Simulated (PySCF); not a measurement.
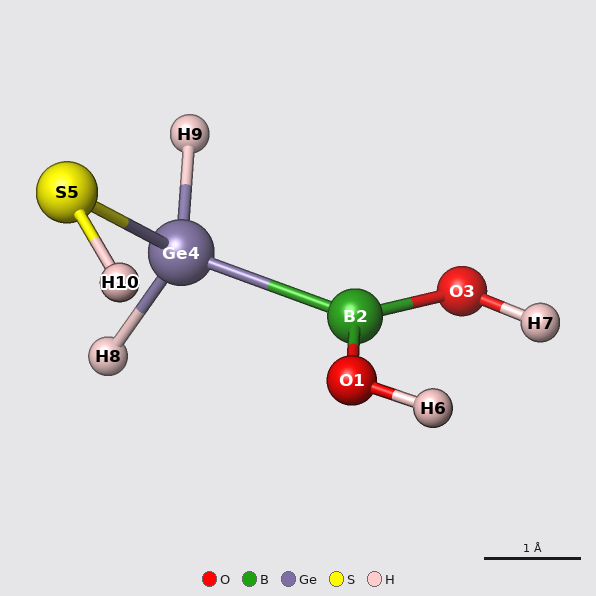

Orthographic view with a scale bar. The geometry was computed by an optimisation with PBE0-D3(BJ)/def2-SVP. No frequency run is at hand to confirm it as a minimum.

Give an XYZ file in the frame of the picture: x to the right, y up, z towards the viewer, origin at the mean of the atomic positions.

```xyz
10
BGeH5O2S
O    0.75  -0.91   1.11
B    0.78  -0.24  -0.07
O    1.90   0.03  -0.79
Ge  -1.05   0.43  -0.79
S   -2.25   1.06   0.99
H    1.60  -1.20   1.45
H    2.73  -0.30  -0.41
H   -1.81  -0.66  -1.58
H   -0.96   1.68  -1.69
H   -1.69   0.12   1.78
```

Time and hardware: the PBE0-D3(BJ)/def2-SVP geometry optimisation behind this (10 atoms in its input) took 94 s of wall time on one thread (processor not recorded).
